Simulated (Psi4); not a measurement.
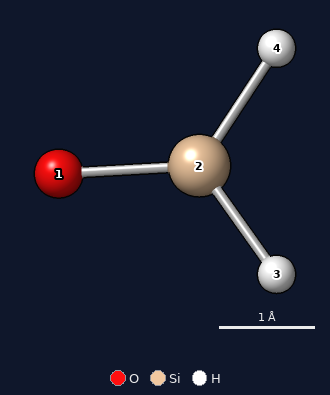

Fig. 1: The structure (ball-and-stick view, seen at a tilt; atoms are numbered from 1 in the order of the input). Bond lengths as drawn: H–Si 1.49 Å and O–Si 1.52 Å.

Excited-state calculation, with input and output: SiH2O

SiH2O, SMILES O=[SiH2], computed with CIS/6-31++G**, RHF (Psi4 1.11).

The geometry comes from this level: PBE0-D4/def2-TZVP.

### Input (run.py)
```python
import psi4

psi4.set_memory(1600000000)
psi4.set_num_threads(1)
psi4.set_output_file('run.log', False)

with open('h2osi.xyz') as f:
    atoms = ''.join(f.readlines()[2:])
geom = psi4.geometry('0 1\n' + atoms + 'symmetry c1')

psi4.set_options({
    'basis': '6-31++G**',
    'reference': 'rhf',
    'tdscf_states': 3,
    'tdscf_tda': True,
})

result = psi4.energy('td-scf', molecule=geom)
print(f'td-scf energy: {result:.10f} Eh')
```

### File h2osi.xyz
```
4
H2OSi
O     -0.283200     0.413500     1.469500
Si    -0.006700     0.009800     0.034900
H      0.439900    -1.346000    -0.376200
H     -0.150000     0.922700    -1.128300
```

Launch command:
```bash
python run.py
```

### The program's output
```
h
    h
    h

    -----------------------------------------------------------------------

    Memory:     1.5 GiB
    Threads:    1
                ecpint, einsums, f̶o̶r̶t̶e̶, gauxc, gcp, g̶d̶m̶a̶, geometric, g̶p̶u̶_̶d̶f̶c̶c̶,
                i̶n̶t̶e̶g̶r̶a̶t̶o̶r̶x̶x̶, i̶p̶i̶, libefp, m̶d̶i̶, m̶p̶2̶d̶, m̶r̶c̶c̶, ooo,
                o̶p̶e̶n̶f̶e̶r̶m̶i̶o̶n̶p̶s̶i̶4̶, pcmsolver, p̶s̶i̶4̶f̶o̶c̶k̶c̶i̶, p̶s̶i̶x̶a̶s̶,
                p̶y̶e̶i̶n̶s̶u̶m̶s̶, r̶e̶s̶p̶, s̶i̶m̶i̶n̶t̶, s̶n̶s̶m̶p̶2̶,
                v̶2̶r̶d̶m̶_̶c̶a̶s̶s̶c̶f̶

   => Loading Basis Set <=

    Name: 6-31++G**
    Role: ORBITAL
    Keyword: BASIS

         ---------------------------------------------------------
                                   SCF
                              RHF Reference
                        1 Threads,   1525 MiB Core
         ---------------------------------------------------------

  ==> Geometry <==

    Molecular point group: c1
    Full point group: C1

    Geometry (in Angstrom), charge = 0, multiplicity = 1:

       Center              X                  Y                   Z               Mass
    ------------   -----------------  -----------------  -----------------  -----------------
         O           -0.186977383068     0.272995298224     0.970132706852    15.994914619570
         SI           0.089522616932    -0.130704701776    -0.464467293148    27.976926534650
         H            0.536122616932    -1.486504701776    -0.875567293148     1.007825032230
         H           -0.053777383068     0.782195298224    -1.627667293148     1.007825032230

  Running in c1 symmetry.

  Rotational constants: A =      5.51980  B =      0.62280  C =      0.55966 [cm^-1]
  Rotational constants: A = 165479.36409  B =  18671.12836  C =  16778.05151 [MHz]
  Nuclear repulsion =   52.484789994440831

  Charge       = 0
  Multiplicity = 1
  Electrons    = 24
  Nalpha       = 12
  Nbeta        = 12

  ==> Algorithm <==

  SCF Algorithm Type is DF.
  DIIS enabled.
  MOM disabled.
  Fractional occupation disabled.
  Guess Type is SAD.
  Energy threshold   = 1.00e-06
  Density threshold  = 1.00e-06
  Integral threshold = 1.00e-12

  ==> Primary Basis <==

  Basis Set: 6-31++G**
    Blend: 6-31++G**
    Number of shells: 26
    Number of basis functions: 54
    Number of Cartesian functions: 54
    Spherical Harmonics?: false
    Max angular momentum: 2

   => Loading Basis Set <=

    Name: (6-31++G** AUX)
    Role: JKFIT
    Keyword: DF_BASIS_SCF

  ==> Integral Setup <==

  DFHelper Memory: AOs need 0.008 GiB; user supplied 1.118 GiB.
  SCF_SUBTYPE=INCORE selected. In-core MEM_DF algorithm will be used.
  Using in-core AOs.

  ==> MemDFJK: Density-Fitted J/K Matrices <==

    J tasked:                   Yes
    K tasked:                   Yes
    wK tasked:                   No
    Memory [MiB]:              1144
    Algorithm:                 Core
    Schwarz Cutoff:           1E-12
    Mask sparsity (%):       0.0686
    Fitting Condition:        1E-10

   => Auxiliary Basis Set <=

  Basis Set: (6-31++G** AUX)
    Blend: AUG-CC-PVDZ-JKFIT
    Number of shells: 92
    Number of basis functions: 321
    Number of Cartesian functions: 321
    Spherical Harmonics?: false
    Max angular momentum: 3

  Minimum eigenvalue in the overlap matrix is 1.9290541813E-03.
  Reciprocal condition number of the overlap matrix is 2.6136507123E-04.
    Using symmetric orthogonalization.

  ==> Pre-Iterations <==

  SCF Guess: Superposition of Atomic Densities via on-the-fly atomic UHF (no occupation information).

   -------------------------
    Irrep   Nso     Nmo
   -------------------------
     A         54      54
   -------------------------
    Total      54      54
   -------------------------

  ==> Iterations <==

                           Total Energy        Delta E     RMS |[F,P]|

   @DF-RHF iter SAD:  -364.07144896892095   -3.64071e+02   0.00000e+00
   @DF-RHF iter   1:  -364.76311918998078   -6.91670e-01   1.10312e-02 DIIS/ADIIS
   @DF-RHF iter   2:  -364.76834036369246   -5.22117e-03   1.14746e-02 DIIS/ADIIS
   @DF-RHF iter   3:  -364.92167830603381   -1.53338e-01   4.76641e-04 DIIS/ADIIS
   @DF-RHF iter   4:  -364.92233077128782   -6.52465e-04   9.17012e-05 DIIS
   @DF-RHF iter   5:  -364.92236310481553   -3.23335e-05   2.90528e-05 DIIS
   @DF-RHF iter   6:  -364.92236896839876   -5.86358e-06   1.11964e-05 DIIS
   @DF-RHF iter   7:  -364.92236990778213   -9.39383e-07   2.40526e-06 DIIS
   @DF-RHF iter   8:  -364.92236994259076   -3.48086e-08   2.72248e-07 DIIS
  Energy and wave function converged.

  ==> Post-Iterations <==

    Orbital Energies [Eh]
    ---------------------

    Doubly Occupied:

       1A    -68.827945     2A    -20.529260     3A     -6.184323
       4A     -4.292298     5A     -4.289026     6A     -4.288232
       7A     -1.251816     8A     -0.705356     9A     -0.553773
      10A     -0.525188    11A     -0.456292    12A     -0.443843

    Virtual:

      13A      0.020922    14A      0.052818    15A      0.071803
      16A      0.080710    17A      0.088485    18A      0.111083
      19A      0.111317    20A      0.186010    21A      0.216417
      22A      0.306801    23A      0.321183    24A      0.322936
      25A      0.385482    26A      0.406286    27A      0.452462
      28A      0.470768    29A      0.493788    30A      0.648613
      31A      0.747822    32A      0.859096    33A      0.882261
      34A      0.912372    35A      1.202166    36A      1.345002
      37A      1.437109    38A      1.531629    39A      1.571752
      40A      1.572458    41A      1.765238    42A      2.135594
      43A      2.147320    44A      2.203187    45A      2.324826
      46A      2.373819    47A      2.424443    48A      2.514381
      49A      2.520382    50A      2.851572    51A      3.115480
      52A      3.165766    53A      3.365719    54A      4.433394

    Final Occupation by Irrep:
              A
    DOCC [    12 ]
    NA   [    12 ]
    NB   [    12 ]

  @DF-RHF Final Energy:  -364.92236994259076

   => Energetics <=

    Nuclear Repulsion Energy =             52.4847899944408312
    One-Electron Energy =                -610.1196231691510548
    Two-Electron Energy =                 192.7124632321194611
    Total Energy =                       -364.9223699425907625

Computation Completed

Properties will be evaluated at   0.000000,   0.000000,   0.000000 [a0]

Properties computed using the SCF density matrix

 Multipole Moments:

 ------------------------------------------------------------------------------------
     Multipole            Electronic (a.u.)      Nuclear  (a.u.)        Total (a.u.)
 ------------------------------------------------------------------------------------

 L = 1.  Multiply by 2.5417464519 to convert [e a0] to [Debye]
 Dipole X            :         -0.1264227            0.4532372            0.3268145
 Dipole Y            :          0.1846542           -0.6618064           -0.4771522
 Dipole Z            :          0.6568044           -2.3521705           -1.6953661
 Magnitude           :                                                    1.7912979

 ------------------------------------------------------------------------------------

	total time  =          1 seconds =       0.02 minutes

******************************************************************************************
**********                               WARNING                                **********
**********       The names of excited state variables changed between 1.5       **********
**********     and 1.6. For a quick solution, remove the symmetry specifier     **********
**********   from the variable name. For full details, see 'Notes on Psivars'   **********
**********                        in the documentation.                         **********
******************************************************************************************

         ---------------------------------------------------------
                         TDSCF excitation energies
         ---------------------------------------------------------

  ==> Options <==

     Residual threshold  : 1.0000e-04
     Initial guess       : denominators
     Reference           : RHF
     Solver type         : TDA (Davidson)

  ==> Requested Excitations <==

      3 singlet states with A symmetry

  ==> Seeking the lowest 3 singlet states with A symmetry

                         Generalized Davidson Solver

  ==> Options <==

    Max number of iterations        = 60
    Eigenvector tolerance           = 1.0000e-04
    Max number of expansion vectors = 600

  => Iterations <=
                           Max[D[value]]     Max[|R|]   # vectors
  DavidsonSolver iter   1:   3.19837e-01  1.70771e-01     12
  DavidsonSolver iter   2:   4.88273e-02  8.45553e-02     15
  DavidsonSolver iter   3:   1.35044e-02  1.88356e-02     18
  DavidsonSolver iter   4:   3.73704e-04  7.05285e-03     21
  DavidsonSolver iter   5:   4.59925e-05  3.56082e-03     24
  DavidsonSolver iter   6:   5.42945e-06  1.10870e-03     27
  DavidsonSolver iter   7:   3.54997e-07  3.13021e-04     29
  DavidsonSolver iter   8:   2.18174e-08  7.55870e-05     31      Converged

******************************************************************************************
**********                               WARNING                                **********
**********  Length-gauge rotatory strengths are **NOT** gauge-origin invariant  **********
******************************************************************************************

                                    Excitation Energy         Total Energy        Oscillator Strength             Rotatory Strength
     #   Sym: GS->ES (Trans)        au              eV              au          au (length)    au (velocity)    au (length)    au (velocity)
    ---- -------------------- --------------- --------------- --------------- --------------- --------------- --------------- ---------------
     1        A->A (1 A)       0.19032         5.17889        -364.73205       0.0000          0.0000         -0.0000         -0.0000
     2        A->A (1 A)       0.25579         6.96039        -364.66658       0.0846          0.0034          0.0000         -0.0000
     3        A->A (1 A)       0.27029         7.35484        -364.65208       0.0002          0.0000         -0.0000         -0.0000

Contributing excitations
Only contributions with abs(coeff) > 1.00e-01 will be printed:

Excited State    1 (1 A):   0.19032 au   239.40 nm f = 0.0000
  Sums of squares: Xssq =  1.000000e+00
     12a  ->  13a    -0.888579 (78.957%)
     12a  ->  19a    -0.388499 (15.093%)
     12a  ->  23a    -0.168891 ( 2.852%)

Excited State    2 (1 A):   0.25579 au   178.13 nm f = 0.0846
  Sums of squares: Xssq =  1.000000e+00
     10a  ->  15a     0.106161 ( 1.127%)
     10a  ->  20a     0.169901 ( 2.887%)
     11a  ->  13a     0.872059 (76.049%)
     11a  ->  19a     0.329820 (10.878%)
     12a  ->  18a    -0.121470 ( 1.475%)
     12a  ->  22a    -0.155501 ( 2.418%)

Excited State    3 (1 A):   0.27029 au   168.57 nm f = 0.0002
  Sums of squares: Xssq =  1.000000e+00
     10a  ->  13a    -0.889047 (79.040%)
     10a  ->  19a    -0.391487 (15.326%)
     10a  ->  23a    -0.180702 ( 3.265%)
     10a  ->  29a    -0.102877 ( 1.058%)

******************************************************************************************
**********                               WARNING                                **********
**********       The names of excited state variables changed between 1.5       **********
**********     and 1.6. For a quick solution, remove the symmetry specifier     **********
**********   from the variable name. For full details, see 'Notes on Psivars'   **********
**********                        in the documentation.                         **********
******************************************************************************************
```

### Standard output
```
td-scf energy: -364.9223699426 Eh
```

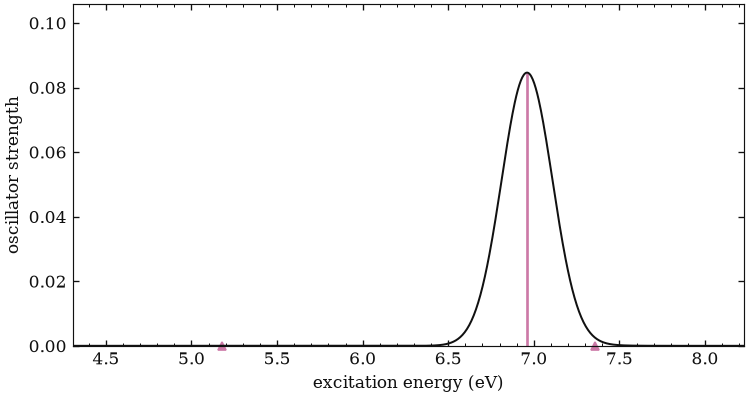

Fig. 2: Computed excitations as sticks (degenerate states added up, dark ones marked on the axis), with a Gaussian envelope of 0.35 eV full width at half maximum, scaled to the tallest. Of the 3 states the lowest lies at 5.18 eV (f = 0.000); the strongest line is at 6.96 eV, or 178 nm (f = 0.085).

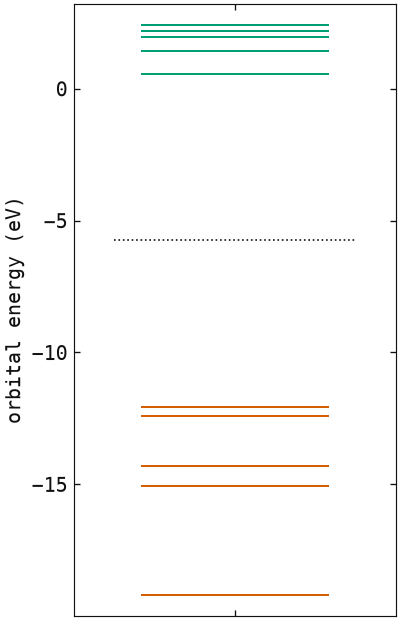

Fig. 3: Orbital energies near the frontier (SCF reference); the dotted line parts filled from empty levels, and levels within 0.02 eV of each other stand side by side. Highest filled −12.08 eV, lowest empty 0.57 eV, 12.65 eV apart.

### Key numbers

```json
{"quantity": "outcome", "value": "converged"}
{"quantity": "total energy", "value": "−364.922370 hartree"}
{"quantity": "basis functions", "value": "54"}
{"quantity": "HOMO of the SCF reference", "value": "−12.08 eV"}
{"quantity": "LUMO of the SCF reference", "value": "0.57 eV"}
{"quantity": "lowest excitation", "value": "5.18 eV"}
{"quantity": "hardware", "value": "1 thread of Intel Xeon @ 2.50GHz (Skylake/Cascade Lake), 64 GiB of memory available, shared host"}
{"quantity": "wall time", "value": "3 s"}
{"quantity": "peak memory", "value": "0.2 GiB"}
```
